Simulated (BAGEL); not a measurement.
# CH5B2N (SMILES BB1CN1): HF/cc-pVDZ (density fitting with qzvpp-jkfit)

What is the vertical singlet–triplet gap of CH5B2N at HF/cc-pVDZ (density fitting with qzvpp-jkfit)? 

The results are computed with BAGEL 1.2.2.

3 further runs of the same task are left out: 2 that didn't finish, 1 set aside as unsound or not needed.

### Step 1. The system as given

CH5B2N has 9 atoms, charge 0, and is taken as a singlet. SMILES: `BB1CN1`. The shape is that of a PBE0-D4/def2-TZVP optimisation.

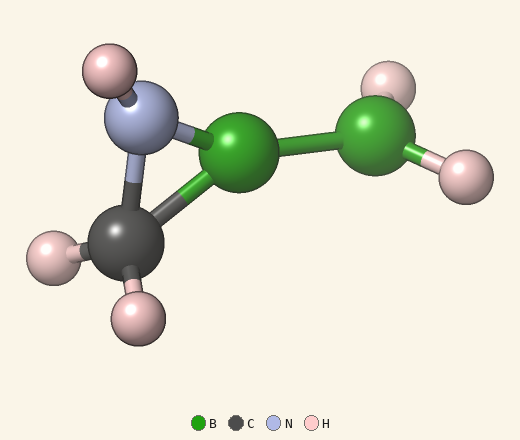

Viewed from a chosen angle; boron green, carbon dark grey, nitrogen light blue, hydrogen pink.

### Step 2. The energy at HF/cc-pVDZ (density fitting with qzvpp-jkfit)

job.json

```json
{ "bagel": [

{
  "title": "molecule",
  "basis": "cc-pvdz.json",
  "df_basis": "qzvpp-jkfit",
  "angstrom": true,
  "geometry": [
    { "atom": "B", "xyz": [      -0.727500,       1.327800,      -0.994400 ] },
    { "atom": "B", "xyz": [      -0.166400,       0.197400,       0.041000 ] },
    { "atom": "C", "xyz": [       0.575300,      -1.198500,       0.211800 ] },
    { "atom": "N", "xyz": [       0.142600,      -0.307600,       1.260600 ] },
    { "atom": "H", "xyz": [       0.018000,       2.098200,      -1.529000 ] },
    { "atom": "H", "xyz": [      -1.879100,       1.377000,      -1.318200 ] },
    { "atom": "H", "xyz": [       0.039400,      -2.141000,       0.119200 ] },
    { "atom": "H", "xyz": [       1.640700,      -1.259400,      -0.010100 ] },
    { "atom": "H", "xyz": [       0.445400,      -0.140300,       2.202200 ] }
  ]
},

{ "title": "hf" },

{ "title": "print", "file": "orbitals.molden", "orbitals": true }

]}
```

The basis set cc-pVDZ is read from a file made from the Basis Set Exchange's data (not shown).

Started as:

```bash
$ BAGEL_NUM_THREADS=1 BAGEL job.json > job.out
```

Output:

```text
* using 1 threads per process

  ===============================================================
  ===============================================================

  *** Geometry ***

  { "atom" : "B", "xyz" : [     -1.374776,      2.509178,     -1.879144 ] },
  { "atom" : "B", "xyz" : [     -0.314450,      0.373032,      0.077479 ] },
  { "atom" : "C", "xyz" : [      1.087159,     -2.264837,      0.400244 ] },
  { "atom" : "N", "xyz" : [      0.269475,     -0.581280,      2.382189 ] },
  { "atom" : "H", "xyz" : [      0.034015,      3.965023,     -2.889391 ] },
  { "atom" : "H", "xyz" : [     -3.550984,      2.602153,     -2.491037 ] },
  { "atom" : "H", "xyz" : [      0.074455,     -4.045904,      0.225255 ] },
  { "atom" : "H", "xyz" : [      3.100474,     -2.379921,     -0.019086 ] },
  { "atom" : "H", "xyz" : [      0.841684,     -0.265129,      4.161555 ] },

  Number of auxiliary basis functions:      392

  Since a DF basis is specified, we compute 2- and 3-index integrals:
    o Being stored without compression. Storage requirement is 0.021 GB

  Number of basis functions:       81
  Number of electrons      :       28

    * METHOD: MOLECULE                             0.15

  *** RHF ***

  === Nuclear Repulsion ===
    90.4421771827

      * DIIS with orbital gradients will be used.

  === RHF iteration (cc-pvdz.json) ===
      0       -144.35452681          0.01772554           0.04
      1       -144.49116239          0.01151533           0.04
      2       -144.54141437          0.00172790           0.03
      3       -144.54344629          0.00055371           0.03
      4       -144.54357215          0.00011230           0.03
      5       -144.54358295          0.00004085           0.03
      6       -144.54358445          0.00001789           0.03
      7       -144.54358485          0.00000695           0.03
      8       -144.54358490          0.00000294           0.03
      9       -144.54358491          0.00000098           0.03
     10       -144.54358491          0.00000033           0.04
     11       -144.54358491          0.00000017           0.03
     12       -144.54358491          0.00000005           0.03
     13       -144.54358491          0.00000002           0.03
     14       -144.54358491          0.00000001           0.03
    * SCF iteration converged.

    * Permanent dipole moment:
           (   -0.217178,    -0.064169,    -0.382926) a.u.

    * METHOD: HF                                   0.62

    * METHOD: PRINT                                0.01

  ===============================================================
```

It took 1.1 s on 1 thread of Intel Xeon Platinum 8488C (Sapphire Rapids), shared host; peak memory 0.09 GiB.

### Step 3. The triplet, same level

job.json

```json
{ "bagel" : [

{
  "title" : "molecule",
  "basis" : "cc-pvdz.json",
  "df_basis" : "qzvpp-jkfit",
  "angstrom" : "true",
  "geometry" : [
    { "atom" : "B", "xyz" : [      -0.727500,       1.327800,      -0.994400 ] },
    { "atom" : "B", "xyz" : [      -0.166400,       0.197400,       0.041000 ] },
    { "atom" : "C", "xyz" : [       0.575300,      -1.198500,       0.211800 ] },
    { "atom" : "N", "xyz" : [       0.142600,      -0.307600,       1.260600 ] },
    { "atom" : "H", "xyz" : [       0.018000,       2.098200,      -1.529000 ] },
    { "atom" : "H", "xyz" : [      -1.879100,       1.377000,      -1.318200 ] },
    { "atom" : "H", "xyz" : [       0.039400,      -2.141000,       0.119200 ] },
    { "atom" : "H", "xyz" : [       1.640700,      -1.259400,      -0.010100 ] },
    { "atom" : "H", "xyz" : [       0.445400,      -0.140300,       2.202200 ] }
  ]
},

{
  "title" : "uhf",
  "nopen" : 2
},

{
  "title" : "print",
  "file" : "orbitals.molden",
  "orbitals" : "true"
}

]}
```

The basis set cc-pVDZ is read from a file made from the Basis Set Exchange's data (not shown).

Started as:

```bash
$ BAGEL_NUM_THREADS=1 BAGEL job.json > job.out
```

Output:

```text
* using 1 threads per process

  ===============================================================
  ===============================================================

  *** Geometry ***

  { "atom" : "B", "xyz" : [     -1.374776,      2.509178,     -1.879144 ] },
  { "atom" : "B", "xyz" : [     -0.314450,      0.373032,      0.077479 ] },
  { "atom" : "C", "xyz" : [      1.087159,     -2.264837,      0.400244 ] },
  { "atom" : "N", "xyz" : [      0.269475,     -0.581280,      2.382189 ] },
  { "atom" : "H", "xyz" : [      0.034015,      3.965023,     -2.889391 ] },
  { "atom" : "H", "xyz" : [     -3.550984,      2.602153,     -2.491037 ] },
  { "atom" : "H", "xyz" : [      0.074455,     -4.045904,      0.225255 ] },
  { "atom" : "H", "xyz" : [      3.100474,     -2.379921,     -0.019086 ] },
  { "atom" : "H", "xyz" : [      0.841684,     -0.265129,      4.161555 ] },

  Number of auxiliary basis functions:      392

  Since a DF basis is specified, we compute 2- and 3-index integrals:
    o Being stored without compression. Storage requirement is 0.021 GB

  Number of basis functions:       81
  Number of electrons      :       28

    * METHOD: MOLECULE                             0.15

  *** Open-shell HF ***

  === Nuclear Repulsion ===
    90.4421771827

      * DIIS with orbital gradients will be used.

  === UHF iteration (cc-pvdz.json) ===
      0       -144.22242482          0.03010907           0.07
      1       -144.35998679          0.01675045           0.06
      2       -144.38392206          0.00895855           0.06
      3       -144.39536588          0.00171390           0.06
      4       -144.39631574          0.00057645           0.06
      5       -144.39655377          0.00029345           0.06
      6       -144.39668054          0.00012659           0.06
      7       -144.39670655          0.00009119           0.06
      8       -144.39672278          0.00006477           0.06
      9       -144.39673441          0.00004016           0.06
     10       -144.39673836          0.00002849           0.07
     11       -144.39674028          0.00002168           0.06
     12       -144.39674125          0.00001544           0.07
     13       -144.39674169          0.00001007           0.07
     14       -144.39674185          0.00000633           0.06
     15       -144.39674194          0.00000406           0.06
     16       -144.39674198          0.00000297           0.06
     17       -144.39674200          0.00000211           0.07
     18       -144.39674200          0.00000162           0.06
     19       -144.39674201          0.00000132           0.07
     20       -144.39674201          0.00000098           0.06
     21       -144.39674202          0.00000056           0.07
     22       -144.39674202          0.00000032           0.06
     23       -144.39674202          0.00000024           0.07
     24       -144.39674202          0.00000013           0.06
     25       -144.39674202          0.00000007           0.07
     26       -144.39674202          0.00000005           0.08
     27       -144.39674202          0.00000004           0.06
     28       -144.39674202          0.00000003           0.06
     29       -144.39674202          0.00000002           0.06
     30       -144.39674202          0.00000002           0.06
     31       -144.39674202          0.00000001           0.06
     32       -144.39674202          0.00000001           0.06
    * SCF iteration converged.

    * S^2 (UHF) is 2.0347

    * Permanent dipole moment:
           (   -1.243025,     1.863962,    -1.656346) a.u.

    * METHOD: UHF                                  2.19

    * METHOD: PRINT                                0.01

  ===============================================================
```

Run time: 2.6 s. Hardware: 1 thread of Intel Xeon Platinum 8488C (Sapphire Rapids), shared host; peak memory 0.09 GiB.

### Step 4. What came out

Level: HF/cc-pVDZ (density fitting with qzvpp-jkfit).

```
                                        quantity          value
                           singlet: total energy  -144.54358 Eh
                          singlet: dipole moment         1.13 D
                            singlet: HOMO energy      -10.18 eV
                            singlet: LUMO energy        1.93 eV
                          singlet: HOMO–LUMO gap       12.11 eV
                           triplet: total energy  -144.39674 Eh
                          triplet: dipole moment         7.08 D
                                   triplet: ⟨S²⟩          2.035
vertical energy of the triplet above the singlet       3.996 eV
```

What this shows: At this shape the triplet lies 4.00 eV (386 kJ/mol) above the singlet.
